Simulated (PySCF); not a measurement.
# Excited-state calculation, with input and output: C6H4F2O2

The run: excited-state calculation of C6H4F2O2. Method and program: TDDFT LC-wPBE/cc-pVDZ, vertical, gas phase, core orbitals frozen in the response (PySCF 2.14.0).

The geometry comes from this level: GFN2-xTB. It belongs to a series of runs on one base structure; here: LC-wPBE/cc-pVDZ; 6 states.

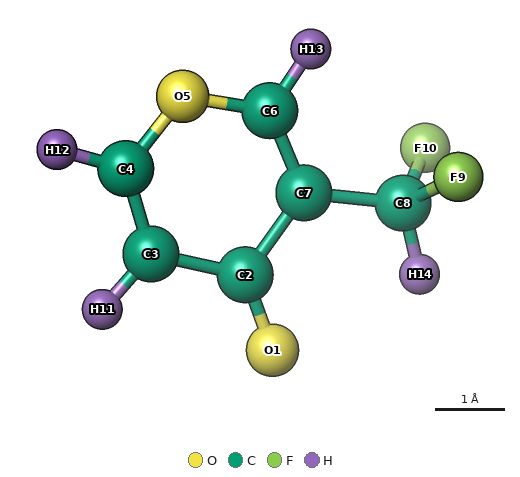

The structure as given in the input (ball-and-stick view, seen at an oblique angle; atoms are numbered from 1 in the order of the input). Bond lengths as drawn: C–C 1.34 to 1.50 Å, C–F 1.36 Å, C–H 1.08 to 1.10 Å and C–O 1.21 to 1.34 Å.

**Input**
```
{"job": {"kind": "uv", "xc": "LC-wPBE", "basis": "cc-pVDZ", "nstates": 6, "ntriplets": 0, "tda": false}, "charge": 0, "multiplicity": 1}
O      0.364466    -2.182130    -0.593712
C     -0.177934    -1.135432    -0.299717
C     -1.625460    -0.944531    -0.216038
C     -2.151115     0.246514     0.105169
O     -1.424829     1.343043     0.377759
C     -0.098002     1.236454     0.327458
C      0.556447     0.101343     0.014575
C      2.057420     0.066043    -0.023521
F      2.584641     0.409006     1.180526
F      2.544790     0.976016    -0.906808
H     -2.257597    -1.791855    -0.423972
H     -3.212257     0.441367     0.174496
H      0.408092     2.163607     0.563781
H      2.430660    -0.929919    -0.302162
```

The first line tells a small driver script what to run in PySCF; the rest is the geometry in Å.

Launched with:
```bash
OMP_NUM_THREADS=1 python <driver script> task.json out
```

**Log**
```
coarse grid: 13344 points
cycle   1  E = -580.4777473169  dE =  2.606e+00  |g| = 1.241e+00  |ddm| = 7.192e+00
cycle   2  E = -580.3110588935  dE =  1.667e-01  |g| = 1.638e+00  |ddm| = 4.085e+00
cycle   3  E = -580.7940765885  dE = -4.830e-01  |g| = 1.776e-01  |ddm| = 2.377e+00
cycle   4  E = -580.7993614481  dE = -5.285e-03  |g| = 8.613e-02  |ddm| = 3.218e-01
cycle   5  E = -580.8008275335  dE = -1.466e-03  |g| = 1.601e-02  |ddm| = 1.372e-01
cycle   6  E = -580.8009204627  dE = -9.293e-05  |g| = 8.048e-03  |ddm| = 3.857e-02
cycle   7  E = -580.8009434805  dE = -2.302e-05  |g| = 2.980e-03  |ddm| = 2.031e-02
cycle   8  E = -580.8009485701  dE = -5.090e-06  |g| = 1.530e-03  |ddm| = 9.758e-03
final grid: 134360 points
cycle   9  E = -580.8096776526  dE = -6.370e-05  |g| = 1.204e-02  |ddm| = 7.556e-02
cycle  10  E = -580.8096783369  dE = -6.843e-07  |g| = 1.280e-02  |ddm| = 2.797e-02
cycle  11  E = -580.8097027485  dE = -2.441e-05  |g| = 8.609e-04  |ddm| = 1.469e-02
cycle  12  E = -580.8097026660  dE =  8.248e-08  |g| = 5.371e-04  |ddm| = 1.772e-03
cycle  13  E = -580.8097029666  dE = -3.006e-07  |g| = 1.300e-04  |ddm| = 1.081e-03
cycle  14  E = -580.8097029738  dE = -7.128e-09  |g| = 5.134e-05  |ddm| = 2.954e-04
cycle  15  E = -580.8097029756  dE = -1.824e-09  |g| = 2.176e-05  |ddm| = 2.148e-04
cycle  16  E = -580.8097029759  dE = -2.779e-10  |g| = 9.391e-06  |ddm| = 6.536e-05
```

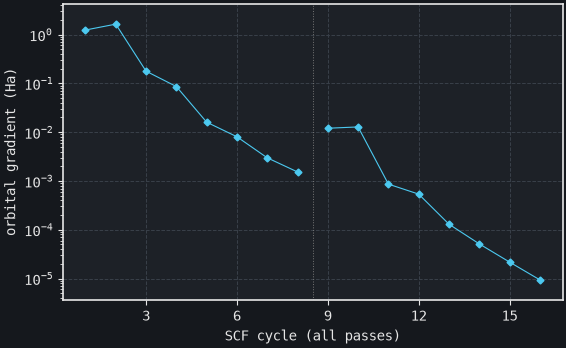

Convergence of the self-consistent field: orbital gradient against the SCF cycle. The dotted line marks the change from a coarse to the final integration grid. The first 8 cycles use a coarse grid, the final grid takes over at cycle 9, and the field converges after 16 cycles in all.

```
converged SCF energy = -580.8097029759

Static polarisability (au): isotropic 61.468, principal 33.391 69.026 81.987

Singlet excitations
state   eV       nm        f      main configurations
  1   4.4555    278.3   0.00001   H-1->L 0.88
  2   5.8361    212.4   0.03537   H->L+1 0.86
  3   5.8739    211.1   0.00008   H-1->L+1 0.93
  4   6.2633    198.0   0.21751   H->L 0.85
  5   7.2021    172.2   0.12754   H-2->L 0.90
  6   7.7199    160.6   0.00018   H-3->L 0.55, H-3->L+1 0.29
```

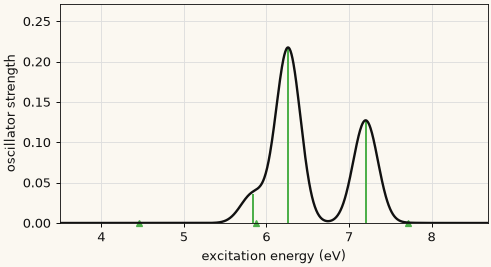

Computed excitations as sticks (degenerate states added up, dark ones marked on the axis), with a Gaussian envelope of 0.35 eV full width at half maximum, scaled to the tallest. Of the 6 states the lowest lies at 4.46 eV (f = 0.000); the strongest line is at 6.26 eV, or 198 nm (f = 0.218).

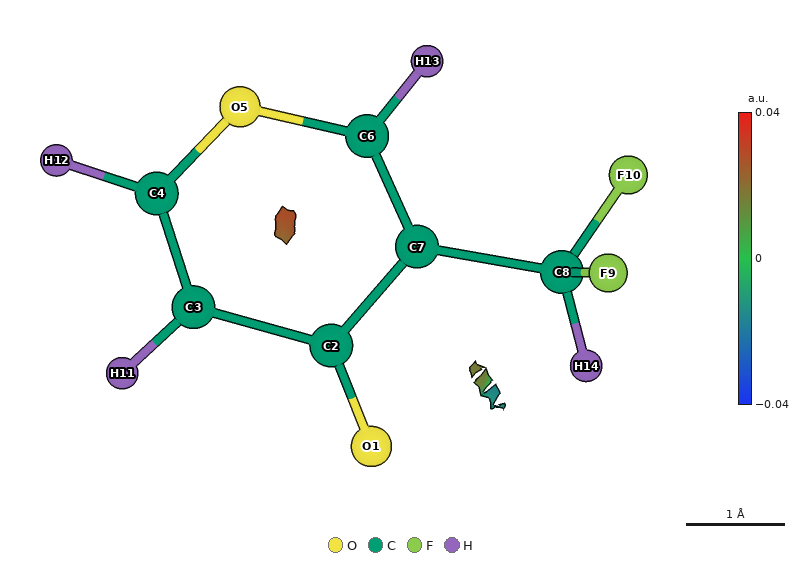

Non-covalent interaction (NCI) plot: the surface where the reduced density gradient is 0.4, for densities under 0.05 a.u., coloured by sign(λ₂)ρ; seen at a tilt.

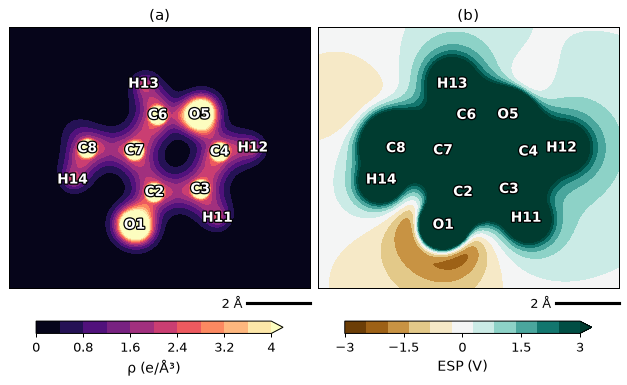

(a) electron density; (b) molecular electrostatic potential on the plane of atoms C6, C7 and C8. The section cuts through O, C and H sites. C–C (1.34 Å): ρ is about 2.3 e/Å³ halfway. C–H (1.08 Å): ρ at the midpoint is about 2 e/Å³. C–O (1.33 Å): ρ is about 2.4 e/Å³ halfway. C–C (1.46 Å): ρ at the midpoint is about 1.9 e/Å³.

**Summary**

- outcome: converged
- total energy: −580.809703 hartree
- HOMO: −10.12 eV
- LUMO: 0.90 eV
- dipole moment: 4.02 D
- mean polarisability: 61.47 a.u.
- lowest excitation: 4.46 eV
- hardware: 1 CPU thread, shared host
- wall time: 46 s
- peak memory: 0.79 GiB

**Remarks**

Settings chosen away from the usual ones: LC-wPBE/cc-pVDZ; 6 states.

Hardware used: one thread of Arm Neoverse V1. The machine was shared with other jobs.
